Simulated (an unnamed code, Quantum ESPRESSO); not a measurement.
# Gate doping of 1T-MgBr2, 1 layer, part 3 of 7

How rigid are the bands of 1T-MgBr2, 1 layer under field-effect doping?

Quantum ESPRESSO 7.5; plane-wave DFT, PBE, GBRV ultrasoft pseudopotentials; geometry by the unnamed code with PAW datasets.

So far. Step 3 (Ground state: neutral sheet, no gate): The run needed 11 iterations to bring the estimated error under 1e-07 Ry.

### 6. Bands along a path: neutral sheet, no gate

The density is frozen and the levels are solved along a path.

g0.bands.in

```
&control
  prefix = 'g0.bands'
  outdir = './out'
  pseudo_dir = './pseudo'
  calculation = 'bands'
  tefield = .true.
  dipfield = .true.
/
&system
  ibrav = 0
  nat = 3
  ntyp = 2
  ecutwfc = 40
  ecutrho = 200
  occupations = 'smearing'
  smearing = 'fd'
  degauss = 0.004
  edir = 3
  emaxpos = 0.224965
  eopreg = 0.01
  eamp = 0.0
  nbnd = 18
/
&electrons
  conv_thr = 1e-07
  mixing_beta = 0.4
  electron_maxstep = 120
  mixing_mode = 'local-TF'
/
ATOMIC_SPECIES
  Br  79.9040  br_pbe_v1.4.uspp.F.UPF
  Mg  24.3050  mg_pbe_v1.4.uspp.F.UPF
CELL_PARAMETERS angstrom
  3.88116207667494 0.00000000000000 0.00000000000000
  -1.94058103833747 3.36118495460527 -0.00000000000000
  0.00000000000000 0.00000000000000 24.47621236300000
ATOMIC_POSITIONS crystal
  Br  0.666666666667 0.333333333333 0.438425020650
  Mg  0.000000000000 -0.000000000000 0.500000197137
  Br  0.333333333333 0.666666666667 0.561574782213
K_POINTS crystal_b
4
  0.0000000000 0.0000000000 0.0000000000 14
  0.5000000000 0.0000000000 0.0000000000 14
  0.3333333333 0.3333333333 0.0000000000 14
  0.0000000000 0.0000000000 0.0000000000 1
```

Command:

```console
$ cp -r out/g0.save out/g0.bands.save
$ cp out/g0.xml out/g0.bands.xml
$ OMP_NUM_THREADS=1 mpirun -n 4 pw.x -nk 4 -in g0.bands.in > g0.bands.out
```

The log of the run:

```text
[banner, memory and clock lines left out]
Program PWSCF v.7.5 starts

          URL

     Presently no symmetry can be used with electric field

     Atomic positions and unit cell read from directory:
     ./out/g0.bands.save/

     G-vector sticks info

     bravais-lattice index     =            0
     lattice parameter (alat)  =       7.3343  a.u.
     unit-cell volume          =    2154.7406 (a.u.)^3
     number of atoms/cell      =            3
     number of atomic types    =            2
     number of electrons       =        24.00
     number of Kohn-Sham states=           18
     kinetic-energy cutoff     =      40.0000  Ry
     charge density cutoff     =     200.0000  Ry
     Exchange-correlation=  SLA  PW   PBX  PBC
                           (   1   4   3   4   0   0   0)

     celldm(1)=   7.334333  celldm(2)=   0.000000  celldm(3)=   0.000000
     celldm(4)=   0.000000  celldm(5)=   0.000000  celldm(6)=   0.000000

     crystal axes: (cart. coord. in units of alat)
               a(1) = (   1.000000   0.000000   0.000000 )
               a(2) = (  -0.500000   0.866025  -0.000000 )
               a(3) = (   0.000000   0.000000   6.306413 )

     reciprocal axes: (cart. coord. in units 2 pi/alat)
               b(1) = (  1.000000  0.577350 -0.000000 )
               b(2) = (  0.000000  1.154701  0.000000 )
               b(3) = ( -0.000000  0.000000  0.158569 )

     PseudoPot. # 1 for Br read from file:
     ./pseudo/br_pbe_v1.4.uspp.F.UPF
     Pseudo is Ultrasoft + core correction, Zval =  7.0
     Generated by new atomic code, or converted to UPF format
     Using radial grid of  879 points,  6 beta functions with:
                l(1) =   0
                l(2) =   0
                l(3) =   1
                l(4) =   1
                l(5) =   2
                l(6) =   2
     Q(r) pseudized with  8 coefficients,  rinner =    1.100   1.100   1.100
                                                       1.100   1.100

     PseudoPot. # 2 for Mg read from file:
     ./pseudo/mg_pbe_v1.4.uspp.F.UPF
     Pseudo is Ultrasoft, Zval = 10.0
     Generated by new atomic code, or converted to UPF format
     Using radial grid of  821 points,  7 beta functions with:
                l(1) =   0
                l(2) =   0
                l(3) =   0
                l(4) =   1
                l(5) =   1
                l(6) =   2
                l(7) =   2
     Q(r) pseudized with  8 coefficients,  rinner =    1.200   1.200   1.200
                                                       1.200   1.200

     atomic species   valence    mass     pseudopotential
     Br                7.00    79.90400     Br( 1.00)
     Mg               10.00    24.30500     Mg( 1.00)

     No symmetry found

   Cartesian axes

     site n.     atom                  positions (alat units)
         1        Br     tau(   1) = (   0.5000000   0.2886751   2.7648894  )
         2        Mg     tau(   2) = (   0.0000000   0.0000000   3.1532079  )
         3        Br     tau(   3) = (  -0.0000000   0.5773503   3.5415227  )

     number of k points=    43  Fermi-Dirac smearing, width (Ry)=  0.0040
                       cart. coord. in units 2pi/alat
        k(    1) = (   0.0000000   0.0000000   0.0000000), wk =   0.0465116
        k(    2) = (   0.0357143   0.0206197   0.0000000), wk =   0.0465116
        k(    3) = (   0.0714286   0.0412393   0.0000000), wk =   0.0465116
        k(    4) = (   0.1071429   0.0618590   0.0000000), wk =   0.0465116
        k(    5) = (   0.1428571   0.0824786   0.0000000), wk =   0.0465116
        k(    6) = (   0.1785714   0.1030983   0.0000000), wk =   0.0465116
        k(    7) = (   0.2142857   0.1237179   0.0000000), wk =   0.0465116
        k(    8) = (   0.2500000   0.1443376   0.0000000), wk =   0.0465116
        k(    9) = (   0.2857143   0.1649572   0.0000000), wk =   0.0465116
        k(   10) = (   0.3214286   0.1855769   0.0000000), wk =   0.0465116
        k(   11) = (   0.3571429   0.2061965   0.0000000), wk =   0.0465116
        k(   12) = (   0.3928571   0.2268162   0.0000000), wk =   0.0465116
        k(   13) = (   0.4285714   0.2474358   0.0000000), wk =   0.0465116
        k(   14) = (   0.4642857   0.2680555   0.0000000), wk =   0.0465116
        k(   15) = (   0.5000000   0.2886751   0.0000000), wk =   0.0465116
        k(   16) = (   0.4880952   0.3092948   0.0000000), wk =   0.0465116
        k(   17) = (   0.4761905   0.3299144   0.0000000), wk =   0.0465116
        k(   18) = (   0.4642857   0.3505341   0.0000000), wk =   0.0465116
        k(   19) = (   0.4523810   0.3711537   0.0000000), wk =   0.0465116
        k(   20) = (   0.4404762   0.3917734   0.0000000), wk =   0.0465116
        k(   21) = (   0.4285714   0.4123930   0.0000000), wk =   0.0465116
        k(   22) = (   0.4166667   0.4330127   0.0000000), wk =   0.0465116
        k(   23) = (   0.4047619   0.4536324   0.0000000), wk =   0.0465116
        k(   24) = (   0.3928571   0.4742520   0.0000000), wk =   0.0465116
        k(   25) = (   0.3809524   0.4948717   0.0000000), wk =   0.0465116
        k(   26) = (   0.3690476   0.5154913   0.0000000), wk =   0.0465116
        k(   27) = (   0.3571429   0.5361110   0.0000000), wk =   0.0465116
        k(   28) = (   0.3452381   0.5567306   0.0000000), wk =   0.0465116
        k(   29) = (   0.3333333   0.5773503   0.0000000), wk =   0.0465116
        k(   30) = (   0.3095238   0.5361110   0.0000000), wk =   0.0465116
        k(   31) = (   0.2857143   0.4948717   0.0000000), wk =   0.0465116
        k(   32) = (   0.2619048   0.4536324   0.0000000), wk =   0.0465116
        k(   33) = (   0.2380952   0.4123930   0.0000000), wk =   0.0465116
        k(   34) = (   0.2142857   0.3711537   0.0000000), wk =   0.0465116
        k(   35) = (   0.1904762   0.3299144   0.0000000), wk =   0.0465116
        k(   36) = (   0.1666667   0.2886751   0.0000000), wk =   0.0465116
        k(   37) = (   0.1428571   0.2474358   0.0000000), wk =   0.0465116
        k(   38) = (   0.1190476   0.2061965   0.0000000), wk =   0.0465116
        k(   39) = (   0.0952381   0.1649572   0.0000000), wk =   0.0465116
        k(   40) = (   0.0714286   0.1237179   0.0000000), wk =   0.0465116
        k(   41) = (   0.0476190   0.0824786   0.0000000), wk =   0.0465116
        k(   42) = (   0.0238095   0.0412393   0.0000000), wk =   0.0465116
        k(   43) = (   0.0000000   0.0000000   0.0000000), wk =   0.0465116

     Dense  grid:   103157 G-vectors     FFT dimensions: (  36,  36, 216)

     Smooth grid:    73681 G-vectors     FFT dimensions: (  30,  30, 192)

     The potential is recalculated from file :
     ./out/g0.bands.save/charge-density

[...]
3.4183   3.6019

          k = 0.3214 0.1856 0.0000 (  9223 PWs)   bands (ev):

   -79.1994 -45.9639 -45.9626 -45.9612 -18.0721 -17.7779  -7.7158  -7.1612
    -6.1744  -5.8333  -5.2967  -5.2203   0.9120   1.8228   2.7513   3.2644
     3.5965   3.8283

          k = 0.3571 0.2062 0.0000 (  9207 PWs)   bands (ev):

   -79.1993 -45.9639 -45.9628 -45.9613 -18.0153 -17.7624  -7.8364  -7.3030
    -6.1743  -5.8934  -5.3323  -5.2590   0.7785   1.8423   2.7240   3.4384
     3.7999   4.1135

          k = 0.3929 0.2268 0.0000 (  9203 PWs)   bands (ev):

   -79.1993 -45.9639 -45.9630 -45.9613 -17.9640 -17.7525  -7.9550  -7.4133
    -6.1416  -5.9420  -5.3739  -5.2914   0.6564   1.8517   2.6503   3.5996
     4.0335   4.4373

          k = 0.4286 0.2474 0.0000 (  9184 PWs)   bands (ev):

   -79.1993 -45.9639 -45.9631 -45.9614 -17.9215 -17.7483  -8.0512  -7.4939
    -6.0956  -5.9778  -5.4160  -5.3157   0.5614   1.8569   2.5721   3.6927
     4.3240   4.6492

          k = 0.4643 0.2681 0.0000 (  9156 PWs)   bands (ev):

   -79.1993 -45.9638 -45.9632 -45.9614 -17.8924 -17.7482  -8.1129  -7.5434
    -6.0558  -5.9996  -5.4495  -5.3308   0.5018   1.8607   2.5151   3.7290
     4.6376   4.6650

          k = 0.5000 0.2887 0.0000 (  9176 PWs)   bands (ev):

   -79.1993 -45.9638 -45.9633 -45.9614 -17.8817 -17.7489  -8.1340  -7.5602
    -6.0399  -6.0070  -5.4627  -5.3359   0.4815   1.8624   2.4944   3.7377
     4.6334   4.9570

          k = 0.4881 0.3093 0.0000 (  9172 PWs)   bands (ev):

   -79.1993 -45.9638 -45.9633 -45.9614 -17.8808 -17.7487  -8.1307  -7.5571
    -6.0407  -6.0239  -5.4585  -5.3446   0.4978   1.8816   2.5046   3.7438
     4.5857   4.9817

          k = 0.4762 0.3299 0.0000 (  9172 PWs)   bands (ev):

   -79.1993 -45.9638 -45.9632 -45.9614 -17.8783 -17.7481  -8.1208  -7.5478
    -6.0723  -6.0434  -5.4476  -5.3699   0.5452   1.9381   2.5354   3.7622
     4.4749   5.0277

          k = 0.4643 0.3505 0.0000 (  9182 PWs)   bands (ev):

   -79.1993 -45.9638 -45.9632 -45.9615 -17.8741 -17.7472  -8.1044  -7.5325
    -6.1464  -6.0494  -5.4339  -5.4088   0.6200   2.0292   2.5877   3.7935
     4.3375   5.0694

          k = 0.4524 0.3712 0.0000 (  9192 PWs)   bands (ev):

   -79.1993 -45.9638 -45.9632 -45.9615 -17.8684 -17.7460  -8.0816  -7.5113
    -6.2400  -6.0608  -5.4564  -5.4208   0.7160   2.1502   2.6628   3.8382
     4.1916   5.1033

          k = 0.4405 0.3918 0.0000 (  9192 PWs)   bands (ev):

   -79.1993 -45.9638 -45.9632 -45.9616 -17.8612 -17.7447  -8.0528  -7.4845
    -6.3473  -6.0811  -5.5062  -5.4103   0.8256   2.2948   2.7612   3.8977
     4.0483   5.1304

          k = 0.4286 0.4124 0.0000 (  9192 PWs)   bands (ev):

   -79.1993 -45.9638 -45.9631 -45.9617 -17.8528 -17.7435  -8.0184  -7.4525
    -6.4635  -6.1141  -5.5508  -5.4037   0.9402   2.4551   2.8818   3.9180
     3.9735   5.1503

          k = 0.4167 0.4330 0.0000 (  9180 PWs)   bands (ev):

   -79.1993 -45.9638 -45.9631 -45.9618 -17.8433 -17.7427  -7.9789  -7.4158
    -6.5842  -6.1623  -5.5839  -5.4013   1.0514   2.6218   3.0172   3.8146
     4.0676   5.1609

          k = 0.4048 0.4536 0.0000 (  9160 PWs)   bands (ev):

   -79.1993 -45.9638 -45.9630 -45.9619 -17.8329 -17.7423  -7.9352  -7.3753
    -6.7051  -6.2251  -5.6025  -5.4034   1.1520   2.7843   3.1453   3.7637
     4.1819   5.1586

          k = 0.3929 0.4743 0.0000 (  9158 PWs)   bands (ev):

   -79.1993 -45.9638 -45.9629 -45.9620 -17.8219 -17.7428  -7.8885  -7.3323
    -6.8222  -6.2981  -5.6072  -5.4100   1.2369   2.9320   3.2244   3.8060
     4.3165   5.1406

          k = 0.3810 0.4949 0.0000 (  9164 PWs)   bands (ev):

   -79.1993 -45.9638 -45.9629 -45.9621 -17.8106 -17.7443  -7.8406  -7.2884
    -6.9313  -6.3745  -5.6004  -5.4211   1.3033   3.0558   3.2403   3.9495
     4.4686   5.1067

          k = 0.3690 0.5155 0.0000 (  9168 PWs)   bands (ev):

   -79.1993 -45.9638 -45.9628 -45.9622 -17.7991 -17.7472  -7.7944  -7.2464
    -7.0276  -6.4470  -5.5851  -5.4368   1.3507   3.1492   3.2289   4.1434
     4.6300   5.0616

          k = 0.3571 0.5361 0.0000 (  9170 PWs)   bands (ev):

   -79.1993 -45.9638 -45.9627 -45.9623 -17.7878 -17.7517  -7.7545  -7.2103
    -7.1050  -6.5077  -5.5636  -5.4568   1.3805   3.2093   3.2187   4.3328
     4.7862   5.0172

          k = 0.3452 0.5567 0.0000 (  9154 PWs)   bands (ev):

   -79.1993 -45.9638 -45.9626 -45.9624 -17.7770 -17.7581  -7.7270  -7.1851
    -7.1562  -6.5486  -5.5378  -5.4810   1.3956   3.2195   3.2360   4.4664
     4.9177   4.9937

          k = 0.3333 0.5774 0.0000 (  9168 PWs)   bands (ev):

   -79.1993 -45.9638 -45.9625 -45.9625 -17.7684 -17.7650  -7.7174  -7.1758
    -7.1743  -6.5630  -5.5097  -5.5083   1.3997   3.2317   3.2325   4.5093
     4.9965   4.9996

          k = 0.3095 0.5361 0.0000 (  9156 PWs)   bands (ev):

   -79.1993 -45.9638 -45.9627 -45.9623 -17.7910 -17.7497  -7.7454  -7.1974
    -7.1208  -6.5097  -5.5745  -5.4470   1.3908   3.1540   3.2773   4.4187
     4.8188   4.9495

          k = 0.2857 0.4949 0.0000 (  9171 PWs)   bands (ev):

   -79.1993 -45.9638 -45.9628 -45.9622 -17.8254 -17.7387  -7.7868  -7.2368
    -6.9958  -6.3804  -5.6463  -5.3847   1.3796   3.0238   3.3083   4.2553
     4.6093   4.7895

          k = 0.2619 0.4536 0.0000 (  9181 PWs)   bands (ev):

   -79.1993 -45.9638 -45.9628 -45.9620 -17.8703 -17.7350  -7.8011  -7.2517
    -6.8495  -6.2141  -5.7132  -5.3271   1.3802   2.8825   3.2724   4.0560
     4.4175   4.6671

          k = 0.2381 0.4124 0.0000 (  9195 PWs)   bands (ev):

   -79.1993 -45.9638 -45.9628 -45.9618 -17.9248 -17.7392  -7.7773  -7.2222
    -6.7095  -6.0320  -5.7584  -5.2781   1.3953   2.7537   3.1262   3.8880
     4.2392   4.4517

          k = 0.2143 0.3712 0.0000 (  9203 PWs)   bands (ev):

   -79.1993 -45.9639 -45.9627 -45.9616 -17.9873 -17.7512  -7.7207  -7.1413
    -6.5914  -5.8465  -5.7629  -5.2400   1.4182   2.6459   2.8795   3.7951
     4.0069   4.1372

          k = 0.1905 0.3299 0.0000 (  9215 PWs)   bands (ev):

   -79.1994 -45.9639 -45.9625 -45.9614 -18.0550 -17.7701  -7.6478  -7.0082
    -6.4918  -5.7181  -5.6665  -5.2137   1.4294   2.5543   2.6092   3.6281
     3.6718   3.8848

          k = 0.1667 0.2887 0.0000 (  9227 PWs)   bands (ev):

   -79.1994 -45.9640 -45.9622 -45.9613 -18.1250 -17.7943  -7.5832  -6.8267
    -6.3813  -5.6351  -5.4995  -5.1983   1.3840   2.4008   2.4625   3.3146
     3.3427   3.6767

          k = 0.1429 0.2474 0.0000 (  9233 PWs)   bands (ev):

   -79.1994 -45.9640 -45.9620 -45.9612 -18.1940 -17.8217  -7.5484  -6.6042
    -6.2264  -5.5352  -5.3534  -5.1900   1.2267   2.3190   2.3441   2.9678
     3.0739   3.5174

          k = 0.1190 0.2062 0.0000 (  9235 PWs)   bands (ev):

   -79.1994 -45.9641 -45.9617 -45.9611 -18.2586 -17.8501  -7.5479  -6.3521
    -6.0170  -5.4351  -5.2489  -5.1703   0.9655   2.1672   2.3368   2.6590
     2.8609   3.3921

          k = 0.0952 0.1650 0.0000 (  9219 PWs)   bands (ev):

   -79.1994 -45.9641 -45.9614 -45.9610 -18.3160 -17.8771  -7.5708  -6.0859
    -5.7717  -5.3423  -5.2268  -5.0989   0.6553   1.9091   2.3442   2.4277
     2.7345   3.2812

          k = 0.0714 0.1237 0.0000 (  9249 PWs)   bands (ev):

   -79.1994 -45.9642 -45.9612 -45.9609 -18.3634 -17.9006  -7.6027  -5.8264
    -5.5314  -5.2511  -5.2331  -5.0289   0.3427   1.6055   2.2736   2.2801
     2.6773   3.1831

          k = 0.0476 0.0825 0.0000 (  9263 PWs)   bands (ev):

   -79.1994 -45.9642 -45.9610 -45.9608 -18.3988 -17.9187  -7.6323  -5.5990
    -5.3626  -5.2444  -5.1347  -4.9834   0.0692   1.3275   2.1732   2.1975
     2.6274   3.1062

          k = 0.0238 0.0412 0.0000 (  9271 PWs)   bands (ev):

   -79.1994 -45.9642 -45.9608 -45.9608 -18.4206 -17.9302  -7.6526  -5.4326
    -5.2909  -5.2591  -5.0100  -4.9624  -0.1216   1.1341   2.1146   2.1396
     2.5863   3.0575

          k = 0.0000 0.0000 0.0000 (  9303 PWs)   bands (ev):

   -79.1994 -45.9642 -45.9608 -45.9608 -18.4280 -17.9341  -7.6598  -5.3631
    -5.2725  -5.2725  -4.9578  -4.9578  -0.1906   1.0647   2.0952   2.1194
     2.5707   3.0408

     XML data file, pseudopotentials, collected wavefunctions

[key lines of the parts left out:]
Dipole field         -0.0000 Ry au,
```

Numbers from this step:

- valence top, on the run's zero: -4.958 eV
- conduction bottom, on the run's zero: -0.1906 eV

Band numbers count within the set of bands kept for display. The electronic bands at the labelled points (eV, zero at the highest filled level of the SCF mesh; v1 is the highest filled band, c1 the lowest empty one):

```csv
point,v4,v3,v2,v1,c1,c2
Γ,-0.32,-0.32,0.00,0.00,4.77,6.02
M,-1.08,-1.05,-0.51,-0.38,5.44,6.82
K,-2.22,-1.61,-0.55,-0.55,6.36,8.19
Γ,-0.32,-0.32,0.00,0.00,4.77,6.02
```

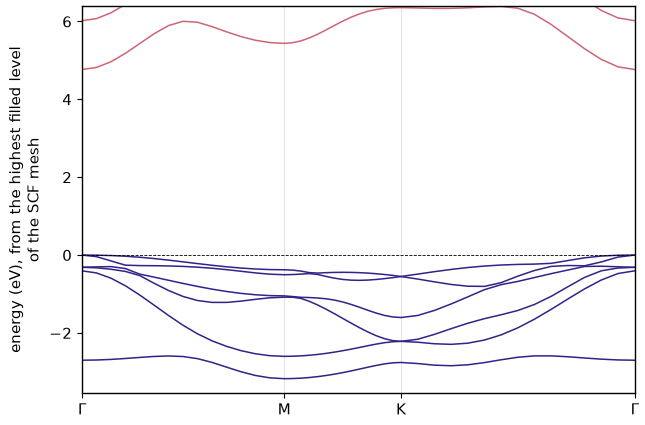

Electronic bands along the path; lines of filled and empty bands in two colours.

Along this path the valence top lies at Γ and the conduction bottom at Γ.

[end of part 3 of 7]

[Logs are printed without paths, hosts, clocks, repeated set-up lines and the standing remarks that a program may print on its own settings, such as how far it seeks lower states.]

[Hosts, paths, dates, database ids (printed as entryN), source tags and the programs' standing remarks are cut or masked in the printed files.]

[Maps of the electrostatic potential energy from the unnamed code leave out the sawtooth potential of an applied field or a dipole correction, so their vacuum need not be flat; planar profiles and work functions include it.]
